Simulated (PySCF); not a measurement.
Atomic calculation, with input and output: Md³⁺

Md³⁺, configuration 1s2 2s2 2p6 3s2 3p6 3d10 4s2 4p6 4d10 4f14 5s2 5p6 5d10 5f12 6s2 6p6, multiplicity 3. Computed at this level: unrestricted r2SCAN, cc-pVTZ-X2C, spin-free X2C-1e, Gaussian nucleus (PySCF).

**Input**
```python
from pyscf import gto, scf, dft, mp, cc
import basis_set_exchange as bse
mol = gto.M(atom="Md 0 0 0", charge=3, spin=2, symmetry="D2h",
            basis=gto.basis.parse(bse.get_basis("cc-pVTZ-X2C", elements=["Md"], fmt="nwchem", header=False)),
            nucmod="G")
mf = dft.UKS(mol, xc="R2SCAN").sfx2c1e()
mf.irrep_nelec = {'Ag': (12, 12), 'B1g': (3, 3), 'B2g': (3, 3), 'B3g': (3, 3), 'Au': (2, 2), 'B1u': (9, 9), 'B2u': (9, 9), 'B3u': (9, 7)}
mf.kernel()
```

The script is an equivalent of what the driver set up; the driver started from orbitals of its own, so the log can be shorter than this script's would be, and it computed the properties (radii, ⟨L²⟩, response) afterwards. It held the occupations shell by shell, which the script's counts by irreducible representation don't always enforce.

Launched within a batch (the task file carries these settings):
```bash
OMP_NUM_THREADS=2 python <driver script> TASK.json OUT
```

**The program's output (extracts)**
```
damping factor = 0
level_shift factor = 0
DIIS = <class 'pyscf.scf.diis.CDIIS'>
diis_start_cycle = 1
diis_space = 10
diis_damp = 0
SCF conv_tol = 1e-09
SCF conv_tol_grad = None
number electrons alpha = 50  beta = 48
XC functionals = R2SCAN
    J. W. Furness, A. D. Kaplan, J. Ning, J. P. Perdew, and J. Sun.,  J. Phys. Chem. Lett. 11, 8208-8215 (2020)
    J. W. Furness, A. D. Kaplan, J. Ning, J. P. Perdew, and J. Sun.,  J. Phys. Chem. Lett. 11, 9248-9248 (2020)
    J. W. Furness, A. D. Kaplan, J. Ning, J. P. Perdew, and J. Sun.,  J. Phys. Chem. Lett. 11, 8208-8215 (2020)
    J. W. Furness, A. D. Kaplan, J. Ning, J. P. Perdew, and J. Sun.,  J. Phys. Chem. Lett. 11, 9248-9248 (2020)
cycle= 1 E= -35643.7454703741  delta_E= -0.0235  |g|= 0.196  |ddm|= 0.133
cycle= 2 E= -35643.7421088994  delta_E= 0.00336  |g|= 0.276  |ddm|= 0.0873
cycle= 3 E= -35643.7482601897  delta_E= -0.00615  |g|= 0.0194  |ddm|= 0.0536
cycle= 4 E= -35643.748292509  delta_E= -3.23e-05  |g|= 0.000765  |ddm|= 0.00347
cycle= 5 E= -35643.7482925634  delta_E= -5.44e-08  |g|= 3.95e-05  |ddm|= 0.000174
cycle= 6 E= -35643.7482925637  delta_E= -3.78e-10  |g|= 1.93e-06  |ddm|= 2.56e-05
converged SCF energy = -35643.7482925637  <S^2> = 2.0014148  2S+1 = 3.0009431
```

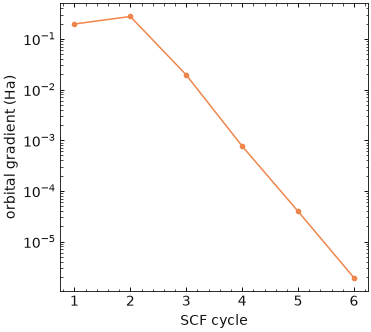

**Figure 1.** Convergence: orbital gradient against the SCF cycle. The residual falls almost steadily, with no more than small rises or pauses. It goes from 0.20 to 1.9×10⁻⁶ in 6 steps.

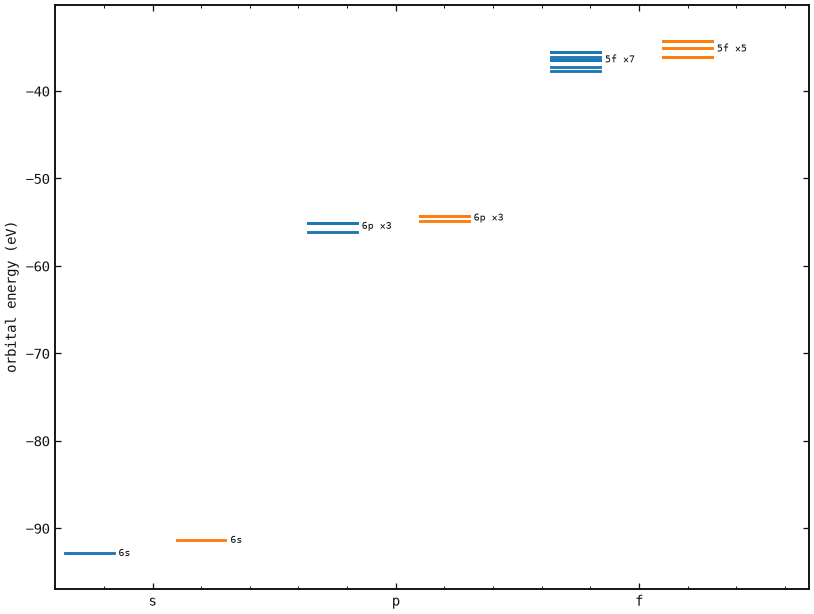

**Figure 2.** Orbital energies of the mean field, from the top down to −92.9 eV, by angular momentum, α spin at the left of each column and β at the right; ×n counts the orbitals under one label. The highest filled orbital is 5f β at −34.2 eV, the lowest empty one f β at −33.2 eV.

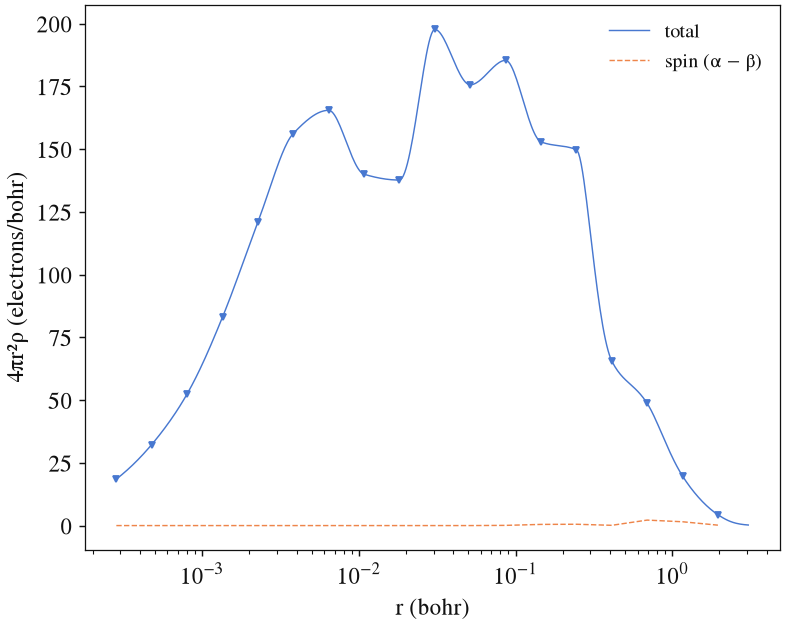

**Figure 3.** Spherically averaged radial density 4πr²ρ of the mean field and its spin part; markers are the stored points, which are sparse, and the line is a monotone interpolation between them. The largest stored value is 198 electrons/bohr at r = 0.031 bohr. Root-mean-square radii of the shells: 5s 0.591, 5p 0.667, 5d 0.778, 5f 1.13, 6s 1.29, 6p 1.61 bohr.

**Summary**

```tsv
quantity	value
outcome	converged
total energy	−35643.7483 hartree
⟨S²⟩	2.001
⟨L²⟩	24.02
SCF iterations	6
hardware	2 threads of Arm Neoverse V2, 23 GiB of memory available, shared host
wall time	11 s (CPU time 22 s)
```

**Notes**

Radii and densities are those of the two-component orbitals, without the picture-change correction, so the innermost s shells come out slightly too small (about 1 % for 1s near Z = 40, more for heavier atoms). ⟨L²⟩ departs from that of the intended term, so the determinant mixes terms.
